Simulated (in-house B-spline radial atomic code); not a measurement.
The neptunium ion Np⁶⁶⁺ in the configuration [Ar] 3d8 6g1 (3d3/2: 2, 3d5/2: 6, 6g9/2: 1). Method: Dirac-Hartree-Fock, average of configuration, Fermi nucleus, basis-set limit; computed with an in-house B-spline radial code.

Wanted: the large and small radial components of the 6g9/2 spinor.

The spinor has κ = −5: the large component has l = 4 and 1 radial node (r = 0.442 bohr), the small one has l = 5. The small component carries 0.17 % of the norm; ⟨r⟩ = 0.649 bohr and the eigenvalue is −1708 eV.

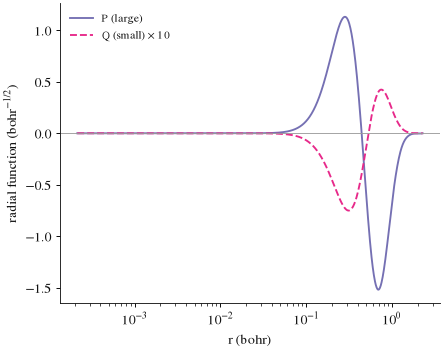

The calculation behind this needed 0.34 s on one thread (processor not recorded).
